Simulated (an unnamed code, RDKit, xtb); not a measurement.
# C5H8FNSi: which of the isomers drawn lies lowest?

Which of a sample of isomers of C5H8FNSi is the most stable in the gas at 298.15 K, and what are its properties? The sample is small against all isomers, and the most stable one of this formula need not be in it.

The funnel: GFN2-xTB relaxations, single points with a density functional, relaxations at B3LYP-D3(BJ)/def2-SVP, harmonic vibrations (at GFN2-xTB), and a last energy at a higher level. All values are calculated.

1 further run of the same task is left out (set aside as unsound or not needed).

## Step 1: Drawing up candidates

Isomers were taken from a list of plausible structures; this is a sample, not all of them. That gives 14 candidates.

| label | SMILES | spin |
| --- | --- | --- |
| c027 | N#C[Si@@H]1CC[C@@H](F)C1 | singlet |
| c045 | C#C/C(=N\[SiH3])[C@H](C)F | singlet |
| c165 | C[C@@H]1[SiH2]N=C1/C=C/F | singlet |
| c207 | N#C[Si]1(CF)CCC1 | singlet |
| c278 | C[C@@]1(C#N)[SiH2]C[C@H]1F | singlet |
| c285 | Cc1cccn1[SiH2]F | singlet |
| c306 | F[SiH2]/C=C/C1=NCC1 | singlet |
| c355 | N[C@@H]1[C@@]23C[SiH2][C@@]12[C@H]3F | singlet |
| c439 | C/C(=C\CF)[SiH2]C#N | singlet |
| c630 | F[C@H]1[C@]23C[C@]12[C@H]3N[SiH3] | singlet |
| c884 | N#C[C@@H]1C[C@H](F)C[SiH2]1 | singlet |
| c911 | C#C[C@@H]1[SiH2]NC[C@@H]1F | singlet |
| c978 | Fc1cccn1C[SiH3] | singlet |
| c991 | FC[SiH2]n1cccc1 | singlet |

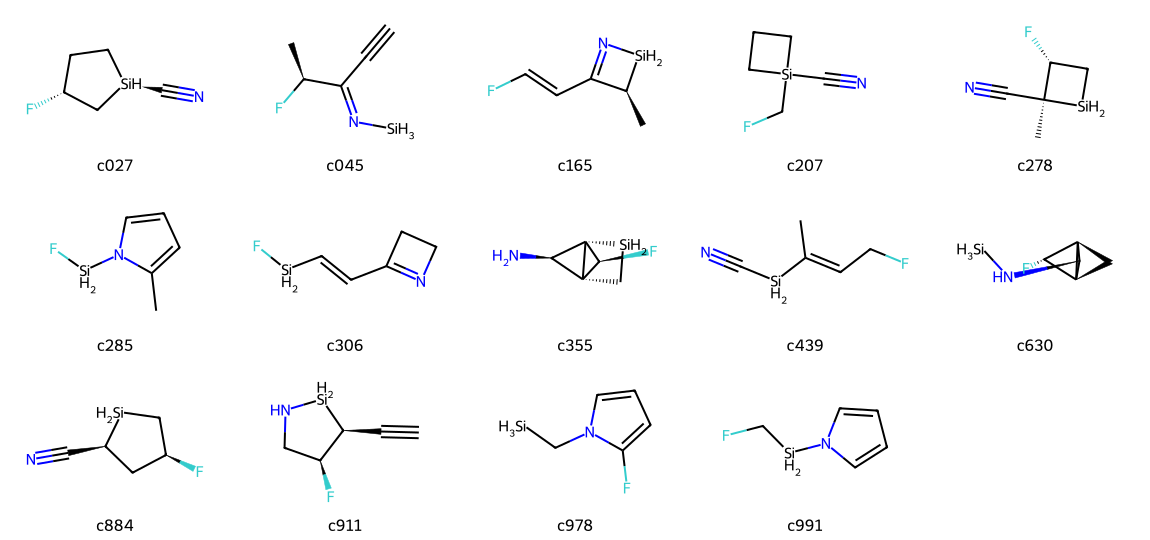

Structural formulas of the candidates.

Candidates are built by distance geometry, with a force field where one applies, in up to four conformers (letters a to d).

## Step 2: Search with GFN2-xTB

All 26 starts are relaxed the same way. One of them, c306a (taken from a list of plausible isomers, embedded by distance geometry and MMFF94), in full:

start.xyz reads:

```xyz
16
c306a
C     -1.003402     1.494046    -1.204060
C     -0.614161     0.462375    -0.461950
C      0.792533     0.210160    -0.229552
C      2.800329    -0.187994    -0.035586
C      2.029119     0.922629    -0.778823
F     -2.746491     3.265172    -2.400935
N      1.478894    -0.712621     0.375184
Si    -2.748168     1.899030    -1.477130
H     -3.410034     2.258442    -0.245032
H     -3.467051     0.886487    -2.228833
H     -0.337540     2.144330    -1.648809
H     -1.272841    -0.242223     0.052183
H      3.334551    -0.892003    -0.641215
H      3.366088     0.176391     0.808211
H      2.115138     0.879351    -1.839136
H      2.151489     1.955547    -0.425685
```

The run is started by

```sh
xtb start.xyz --gfn 2 --opt
```

Standard output, shortened:

```text
* xtb version 6.7.1
[...]
          :  # basis functions                  46          :
[...]
          :  # electrons                        44          :
[...]
          :  Hamiltonian                  GFN2-xTB          :
[...]
          :  net charge                          0          :
          :  unpaired electrons                  0          :
[...]
   *** convergence criteria satisfied after 13 iterations ***
[...]
   *** GEOMETRY OPTIMIZATION CONVERGED AFTER 9 ITERATIONS ***
[...]
   *** convergence criteria satisfied after 3 iterations ***
[...]
         ::                     SUMMARY                     ::
         :::::::::::::::::::::::::::::::::::::::::::::::::::::
         :: total energy             -24.155996039187 Eh    ::
         :: gradient norm              0.000500189514 Eh/a0 ::
         :: HOMO-LUMO gap              2.319706774233 eV    ::
         ::.................................................::
         :: SCC energy               -24.450220480208 Eh    ::
         :: -> isotropic ES            0.036317311241 Eh    ::
         :: -> anisotropic ES          0.002485429509 Eh    ::
         :: -> anisotropic XC          0.016375094426 Eh    ::
         :: -> dispersion             -0.010660391612 Eh    ::
         :: repulsion energy           0.294224441021 Eh    ::
         :: add. restraining           0.000000000000 Eh    ::
         :: total charge              -0.000000000000 e     ::
         :::::::::::::::::::::::::::::::::::::::::::::::::::::
[...]
        22        2.0000           -0.3746658             -10.1952 (HOMO)
        23                         -0.2894181              -7.8755 (LUMO)
[...]
     #   Z          covCN         q      C6AA      α(0)
     1   6          2.794    -0.131    31.337     9.170
     2   6          2.903    -0.039    28.977     8.826
     3   6          3.391     0.112    22.186     7.305
     4   6          4.242     0.021    20.137     6.373
     5   6          3.966    -0.073    21.820     6.637
     6   9          0.705    -0.281    12.118     4.110
     7   7          1.985    -0.265    27.702     7.806
     8  14          3.439     0.533   102.896    19.807
     9   1          0.920    -0.067     4.548     3.335
    10   1          0.920    -0.067     4.548     3.335
    11   1          0.925     0.050     2.321     2.383
    12   1          0.925     0.045     2.388     2.417
    13   1          0.925     0.042     2.422     2.434
    14   1          0.925     0.042     2.422     2.434
[...]
molecular dipole:
                 x           y           z       tot (Debye)
 q only:       -0.124      -0.009      -0.007
   full:        0.193       0.201      -0.160       0.816
molecular quadrupole (traceless):
[...]
          | TOTAL ENERGY              -24.155996039187 Eh   |
          | GRADIENT NORM               0.000500189514 Eh/α |
          | HOMO-LUMO GAP               2.319706774233 eV   |
           -------------------------------------------------
[...]
```

## Step 3: Distinct minima at GFN2-xTB

26 of the 26 relaxations converged. 26 distinct structures remain, the lowest 22 here:

| label | start | SMILES after | spin | energy (kcal/mol) |
| --- | --- | --- | --- | --- |
| c285b | drawn | Cc1cccn1[SiH2]F | singlet | 0.0 |
| c285a | drawn | Cc1cccn1[SiH2]F | singlet | 0.6 |
| c991b | drawn | FC[SiH2]n1cccc1 | singlet | 55.9 |
| c991a | drawn | FC[SiH2]n1cccc1 | singlet | 56.0 |
| c978a | drawn | Fc1cccn1C[SiH3] | singlet | 62.7 |
| c306a | drawn | F[SiH2]/C=C/C1=NCC1 | singlet | 68.7 |
| c306c | drawn | F[SiH2]/C=C/C1=NCC1 | singlet | 68.9 |
| c306b | drawn | F[SiH2]/C=C/C1=NCC1 | singlet | 69.0 |
| c884a | drawn | N#C[C@@H]1C[C@H](F)C[SiH2]1 | singlet | 82.0 |
| c911a | drawn | C#C[C@@H]1[SiH2]NC[C@@H]1F | singlet | 91.1 |
| c911b | drawn | C#C[C@@H]1[SiH2]NC[C@@H]1F | singlet | 91.1 |
| c027a | drawn | N#C[Si@@H]1CC[C@@H](F)C1 | singlet | 93.5 |
| c027b | drawn | N#C[Si@@H]1CC[C@@H](F)C1 | singlet | 94.0 |
| c278b | drawn | C[C@@]1(C#N)[SiH2]C[C@H]1F | singlet | 95.8 |
| c278a | drawn | C[C@@]1(C#N)[SiH2]C[C@H]1F | singlet | 96.1 |
| c165a | drawn | [CH3][CH]1[SiH2][N][C]1[CH][CH][F] ‡ | singlet | 98.2 |
| c165b | drawn | [CH3][CH]1[SiH2][N][C]1[CH][CH][F] ‡ | singlet | 98.5 |
| c045a | drawn | C#C/C(=N\[SiH3])[C@H](C)F | singlet | 102.4 |
| c439a | drawn | C/C(=C\CF)[SiH2]C#N | singlet | 113.6 |
| c439b | drawn | C/C(=C\CF)[SiH2]C#N | singlet | 113.6 |
| c439c | drawn | C/C(=C\CF)[SiH2]C#N | singlet | 114.6 |
| c207a | drawn | N#C[Si]1(CF)CCC1 | singlet | 122.4 |

‡ marks the bonded skeleton alone, with all bonds drawn single: no Lewis structure was assigned that passes a check against the bond lengths.

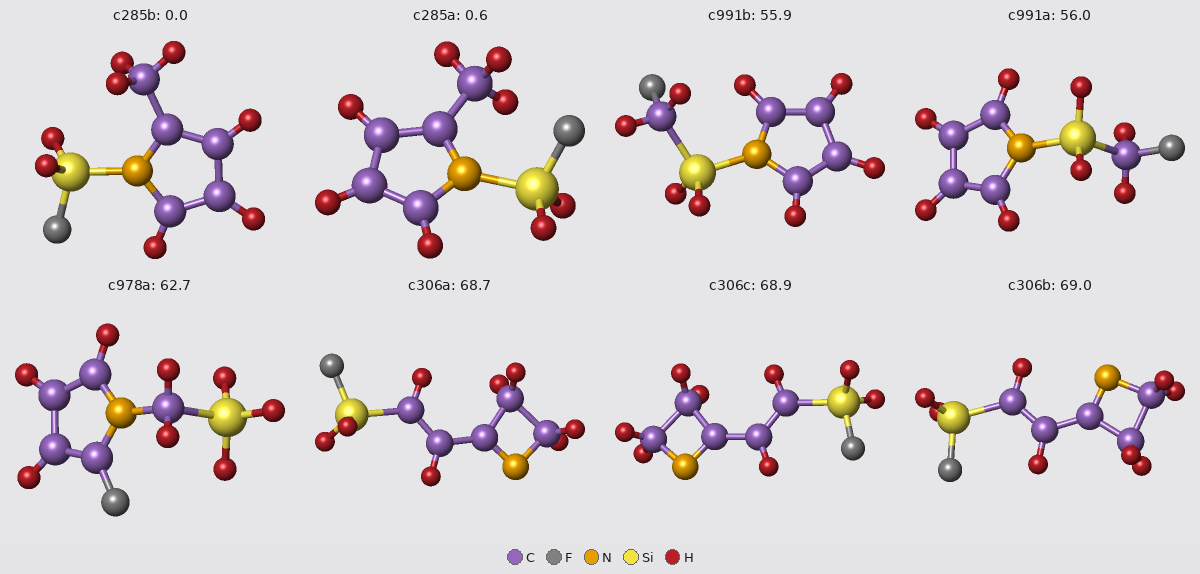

The 8 lowest minima that did not fall apart, with their GFN2-xTB energies in kcal/mol.

## Step 4: Screening with a density functional

A choice of the minima (the low ones first, few conformers of a pattern, up to a cap) and the lowest that fell apart get a single point at r2SCAN-D4/def2-SVP on the tight-binding geometry, and one at HF/STO-3G for comparison. The lowest singlets are also tried as triplets at the same geometry (label ending in t). The first, c285b:

input.yaml reads:

```yaml
crystal:
  periodic: [false, false, false]
  atoms:
    - {symbol: C, position_ang: [0.401742, 2.857654, -0.719516]}
    - {symbol: C, position_ang: [0.769282, 1.417392, -0.763826]}
    - {symbol: C, position_ang: [1.998998, 0.831566, -0.784985]}
    - {symbol: C, position_ang: [1.801175, -0.571855, -0.828272]}
    - {symbol: C, position_ang: [0.461051, -0.782987, -0.829996]}
    - {symbol: F, position_ang: [-2.530734, -0.816745, -0.808637]}
    - {symbol: "N", position_ang: [-0.194128, 0.430336, -0.791028]}
    - {symbol: Si, position_ang: [-1.915483, 0.663622, -0.784209]}
    - {symbol: H, position_ang: [-0.192114, 3.081847, 0.166510]}
    - {symbol: H, position_ang: [-0.182357, 3.138753, -1.595979]}
    - {symbol: H, position_ang: [1.304135, 3.462692, -0.695193]}
    - {symbol: H, position_ang: [2.944438, 1.338138, -0.772151]}
    - {symbol: H, position_ang: [2.567910, -1.321070, -0.853722]}
    - {symbol: H, position_ang: [-0.098497, -1.696060, -0.855857]}
    - {symbol: H, position_ang: [-2.367495, 1.302146, -2.010092]}
    - {symbol: H, position_ang: [-2.362131, 1.259342, 0.464985]}
basis:
  gaussian: {orbitals: def2-SVP}
hamiltonian: {xc: r2scan, dispersion: d4}
scf: {lower_state_search: "off"}
```

The run is started by

```sh
dft run input.yaml --threads 4 --pin off --max-ram 7830MiB --events-out events.jsonl --progress --plain --runs-dir runs
```

Standard output, shortened:

```text
Warning: RAYON_NUM_THREADS=4 ignored (pool sized by the plan → 4); use --threads N
Functional definition: r2SCAN
  name "r2SCAN"
[...]
1770 factors; their error is unknown
[...]
mean field -17386.24585520 eV, -638.9327503580 hartree, gradient 6.0e-6 eV, S^2 0.000000; 0 other end points of the search recorded, 0 dependent functions left out
reference -17386.24586707 eV, -638.9327507940 hartree; 34, 34 occupied and 122, 122 virtual orbitals, 1770 factors
Total energy: -17386.36465293 eV, -638.9371160940 hartree
Checks for a lower state left out: stability, starts, cluster_reference, orbital_swaps, neighbouring_geometries, increment
```

Run time: 2.4 s. Hardware: 4 threads of Arm Neoverse V1, shared host; peak memory 0.22 GiB.

Relative energies in kcal/mol, each column from its lowest structure that stays in one piece:

| label | SMILES | spin | GFN2-xTB | HF/STO-3G | r2SCAN-D4/def2-SVP |
| --- | --- | --- | --- | --- | --- |
| c285a | Cc1cccn1[SiH2]F | singlet | 0.6 | 0.0 | 0.0 |
| c285b | Cc1cccn1[SiH2]F | singlet | 0.0 | 1.0 | 1.5 |
| c991b | FC[SiH2]n1cccc1 | singlet | 55.9 | 20.0 | 50.6 |
| c991a | FC[SiH2]n1cccc1 | singlet | 56.0 | 19.5 | 51.2 |
| c285at | Cc1cccn1[SiH2]F | triplet | – | – | 91.3 |
| c991bt | FC[SiH2]n1cccc1 | triplet | – | – | 147.5 |

## Step 5: Refinement at B3LYP-D3(BJ)/def2-SVP

3 candidates are relaxed at B3LYP-D3(BJ)/def2-SVP (chosen among the lowest in one piece, one conformer a pattern, with other spins of them). The first, c285a:

input.yaml reads:

```yaml
basis:
  gaussian:
    orbitals: def2-SVP
crystal:
  periodic: [false, false, false]
  atoms:
    - symbol: C
      position_ang: [1.059795, 2.447393, 3.011514]
    - symbol: C
      position_ang: [2.178713, 2.345024, 2.037670]
    - symbol: C
      position_ang: [3.218964, 3.197477, 1.819963]
    - symbol: C
      position_ang: [4.011621, 2.649578, 0.780201]
    - symbol: C
      position_ang: [3.420376, 1.487217, 0.406504]
    - symbol: F
      position_ang: [-0.253523, 0.347057, 1.091780]
    - symbol: "N"
      position_ang: [2.285365, 1.281429, 1.163044]
    - symbol: Si
      position_ang: [1.279582, -0.132903, 1.070224]
    - symbol: H
      position_ang: [0.103792, 2.535074, 2.496147]
    - symbol: H
      position_ang: [1.016331, 1.564880, 3.650096]
    - symbol: H
      position_ang: [1.200383, 3.325296, 3.636409]
    - symbol: H
      position_ang: [3.403588, 4.117350, 2.339738]
    - symbol: H
      position_ang: [4.905454, 3.076329, 0.369221]
    - symbol: H
      position_ang: [3.705558, 0.775451, -0.342517]
    - symbol: H
      position_ang: [1.493284, -0.753673, -0.222118]
    - symbol: H
      position_ang: [1.427910, -0.971032, 2.250085]
relax:
  f_tol: 0.006
scf:
  lower_state_search: off
hamiltonian:
  xc: {name: B3LYP}
  dispersion: d3bj
```

The run is started by

```sh
dft run input.yaml --threads 4 --pin off --max-ram 7830MiB --events-out events.jsonl --progress --plain --runs-dir runs
```

Standard output, shortened:

```text
Warning: RAYON_NUM_THREADS=4 ignored (pool sized by the plan → 4); use --threads N
[...]
Functional definition: B3LYP
  name "B3LYP"
[...]
1747 factors; integrals over basis functions are off by at most 4.3e-4 eV
[...]
mean field -17392.73083523 eV, -639.1710689784 hartree, gradient 8.3e-6 eV, S^2 0.000000; 0 other end points of the search recorded, 0 dependent functions left out
[...]
reference -17392.73111004 eV, -639.1710790774 hartree; 34, 34 occupied and 122, 122 virtual orbitals, 1747 factors
relax step   1: F+E_penalty+E_count = -17393.48794384 eV  Δ(F+E_penalty+E_count) = +0.000e0 eV  max|allowed force component| = 7.647e-1 eV/Å  Δτ_max = 0.0000 Å  (17 SCF iters, accepted)
[...]
relax step   4: F+E_penalty+E_count = -17393.61822669 eV  Δ(F+E_penalty+E_count) = -5.078e-3 eV  max|allowed force component| = 1.150e-1 eV/Å  Δτ_max = 0.0652 Å  (20 SCF iters, accepted)
[...]
Atom 7 at     1.212850    -0.095349     1.038315 Å, force     0.005779    -0.000208     0.002392 eV/Å
Atom 8 at     0.120473     2.335211     2.658546 Å, force    -0.000419     0.000958    -0.000223 eV/Å
Atom 9 at     1.196488     1.566882     3.849123 Å, force    -0.000873    -0.000044    -0.001076 eV/Å
Atom 10 at     1.187353     3.334394     3.670803 Å, force     0.000515    -0.000316    -0.000052 eV/Å
Atom 11 at     3.433451     4.125911     2.371832 Å, force     0.000025    -0.000029    -0.000023 eV/Å
Atom 12 at     4.867355     3.134371     0.259955 Å, force    -0.000053    -0.000056    -0.000262 eV/Å
Atom 13 at     3.642201     0.816784    -0.458916 Å, force     0.000084    -0.000351     0.000271 eV/Å
Atom 14 at     1.809067    -1.008160     0.039019 Å, force    -0.000128    -0.000222    -0.000626 eV/Å
Atom 15 at     0.991449    -0.716750     2.362240 Å, force    -0.000285     0.000262     0.000446 eV/Å
Dipole moment:     0.070911    -0.196091     0.149107 e Å
Checks for a lower state left out: stability, starts, cluster_reference, orbital_swaps, neighbouring_geometries, increment
```

It took 42 s on 4 threads of Arm Neoverse V1, shared host; peak memory 0.44 GiB.

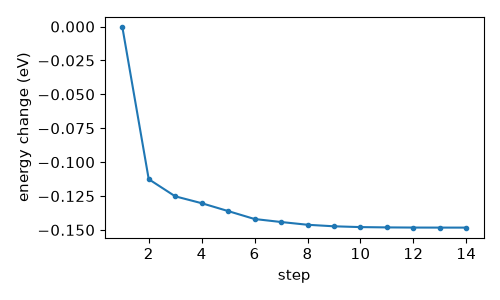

Energy along the run, all evaluated steps.

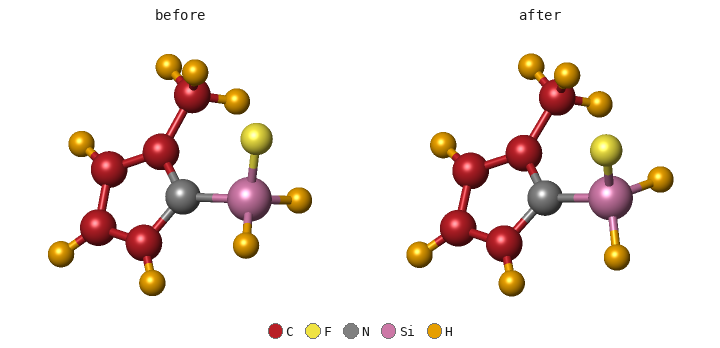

Before and after, at one scale.

After the run. Bond lengths: C1–C2 1.495 Å, C2–C3 1.377 Å, C3–C4 1.432 Å, C4–C5 1.372 Å, C2–N7 1.398 Å, C5–N7 1.397 Å, F6–Si8 1.626 Å, N7–Si8 1.752 Å, C1–H9 1.104 Å, C1–H10 1.104 Å, C1–H11 1.099 Å, C3–H12 1.089 Å, C4–H13 1.088 Å, C5–H14 1.088 Å, Si8–H15 1.479 Å, Si8–H16 1.479 Å. Some angles: C1–C2–C3 130.4°, C1–C2–N7 121.6°, C3–C2–N7 107.9°, C2–C3–C4 108.0°, C3–C4–C5 107.2°, C4–C5–N7 108.7°, C2–N7–C5 108.2°, C2–N7–Si8 127.0°, C5–N7–Si8 124.8°, F6–Si8–N7 109.9°.

## Step 6: After refinement

| label | spin | r2SCAN-D4/def2-SVP (kcal/mol) | B3LYP-D3(BJ)/def2-SVP, relaxed (kcal/mol) | time |
| --- | --- | --- | --- | --- |
| c285a | singlet | 0.0 | 0.0 | 42 s |
| c991b | singlet | 50.6 | 49.7 | 26 s |
| c285at | triplet | 91.3 | 76.3 | 2.7 min |

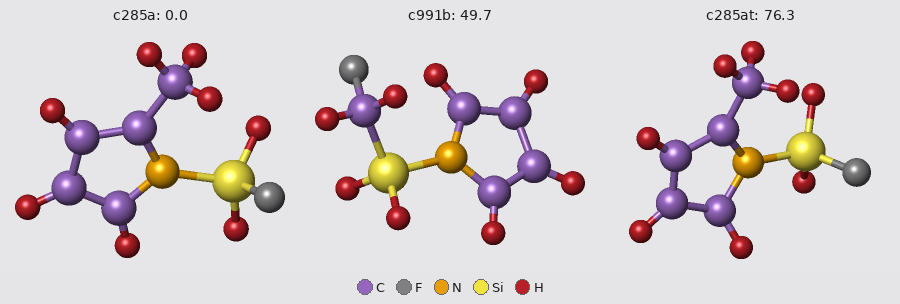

The relaxed structures, with energies at B3LYP-D3(BJ)/def2-SVP in kcal/mol.

## Step 7: Are they minima? Harmonic frequencies

The lowest few in one piece go on as finalists. In this search the thermal terms come from GFN2-xTB at its own nearest minimum. The first, c285a:

start.xyz reads:

```xyz
16
c285a
C      1.123820     2.388744     3.115311
C      2.207429     2.329966     2.087286
C      3.238912     3.204376     1.825619
C      3.988102     2.687180     0.719679
C      3.388683     1.513925     0.336776
F     -0.243950     0.397821     0.510780
N      2.293510     1.276641     1.171593
Si     1.212850    -0.095349     1.038315
H      0.120473     2.335211     2.658546
H      1.196488     1.566882     3.849123
H      1.187353     3.334394     3.670803
H      3.433451     4.125911     2.371832
H      4.867355     3.134371     0.259955
H      3.642201     0.816784    -0.458916
H      1.809067    -1.008160     0.039019
H      0.991449    -0.716750     2.362240
```

The run is started by

```sh
xtb start.xyz --gfn 2 --ohess tight
```

Standard output, shortened:

```text
* xtb version 6.7.1
[...]
          :  # basis functions                  46          :
[...]
          :  # electrons                        44          :
[...]
          :  Hamiltonian                  GFN2-xTB          :
[...]
          :  net charge                          0          :
          :  unpaired electrons                  0          :
[...]
   *** convergence criteria satisfied after 14 iterations ***
[...]
   *** GEOMETRY OPTIMIZATION CONVERGED AFTER 21 ITERATIONS ***
[...]
   *** convergence criteria satisfied after 3 iterations ***
[...]
         ::                     SUMMARY                     ::
         :::::::::::::::::::::::::::::::::::::::::::::::::::::
         :: total energy             -24.264519427383 Eh    ::
         :: gradient norm              0.000235686464 Eh/a0 ::
         :: HOMO-LUMO gap              4.066051989396 eV    ::
         ::.................................................::
         :: SCC energy               -24.585575522914 Eh    ::
         :: -> isotropic ES            0.033281265438 Eh    ::
         :: -> anisotropic ES          0.003849879521 Eh    ::
         :: -> anisotropic XC          0.008377790988 Eh    ::
         :: -> dispersion             -0.012918848102 Eh    ::
         :: repulsion energy           0.321056095530 Eh    ::
         :: add. restraining           0.000000000000 Eh    ::
         :: total charge              -0.000000000000 e     ::
         :::::::::::::::::::::::::::::::::::::::::::::::::::::
[...]
        22        2.0000           -0.3598891              -9.7931 (HOMO)
        23                         -0.2104644              -5.7270 (LUMO)
[...]
molecular dipole:
                 x           y           z       tot (Debye)
 q only:        0.037      -0.677       0.193
   full:        0.135      -0.615       0.186       1.669
molecular quadrupole (traceless):
[...]
          | TOTAL ENERGY              -24.264519427385 Eh   |
          | TOTAL ENTHALPY            -24.137246924361 Eh   |
          | TOTAL FREE ENERGY         -24.180878390064 Eh   |
          | GRADIENT NORM               0.000235711507 Eh/α |
[...]
```

## Step 8: Thermal terms of the finalists

As xtb prints them, at 298.15 K, with its own treatment of low modes:

| label | SMILES | spin | lowest mode (cm⁻¹) | zero-point (kcal/mol) | G − E (kcal/mol) |
| --- | --- | --- | --- | --- | --- |
| c285a | Cc1cccn1[SiH2]F | singlet | 37 | 73.7 | 52.5 |
| c991b | FC[SiH2]n1cccc1 | singlet | 33 | 73.0 | 51.5 |
| c285at | Cc1cccn1[SiH2]F | triplet | 56 | 70.2 | 48.5 |

(Part 1 of 2 ends here.)
